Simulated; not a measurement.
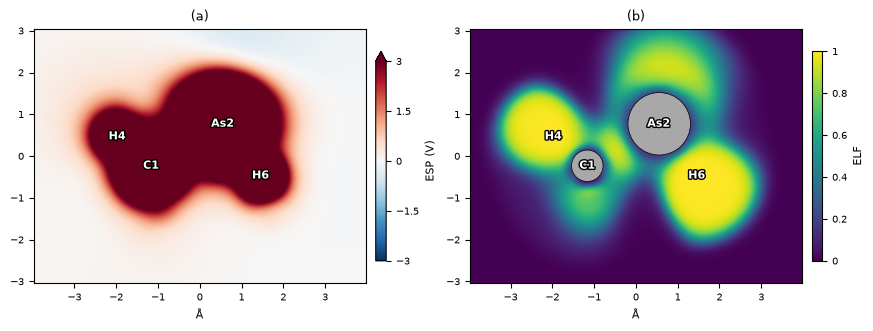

CH₅As. (a) electrostatic potential; (b) ELF on the plane of atoms C1, As2 and H6. Grey discs cover the atomic cores in the ELF map.

Method: RKS B3LYP-D4/def2-SVPD.

```yaml
atoms:
  - { symbol: C, position_ang: [-0.0622, -0.7581, -0.2571] }
  - { symbol: As, position_ang: [0.7294, 0.8186, 0.6716] }
  - { symbol: H, position_ang: [-0.2505, -1.5441, 0.4865] }
  - { symbol: H, position_ang: [0.6672, -1.1384, -0.9846] }
  - { symbol: H, position_ang: [-0.9983, -0.5167, -0.7746] }
  - { symbol: H, position_ang: [-0.5794, 1.2847, 1.3150] }
  - { symbol: H, position_ang: [0.5550, 1.7860, -0.5023] }
```

Question: What does the map show?

Answer:
- The section cuts through C, As and H sites.
- C–As (1.99 Å): the ELF peaks at about 0.90 between the atoms, as expected for localised, covalent bonding.
- C–H (1.10 Å): the ELF climbs to about 1 towards the hydrogen, as it does in any bond to H: an ordinary covalent bond to hydrogen.
- As–H (1.53 Å): the ELF climbs to about 1 towards the hydrogen.
- The ELF also peaks beside As2, away from the bonds: lone-pair regions.
- Outside the dense part of the molecule the potential is most negative (−0.4 V) near As2.

The B3LYP-D4/def2-SVPD relaxation behind this (7 atoms in its input) took 9.4 s (wall time) on 2 threads of Arm Neoverse V1, with a peak memory of 0.19 GiB. Command: `dft run input.yaml --threads 2 --pin off --max-ram 3072MiB --backend cpu --events-out ev --progress --plain --runs-dir out`. The host was shared with other jobs. The program was a development build.
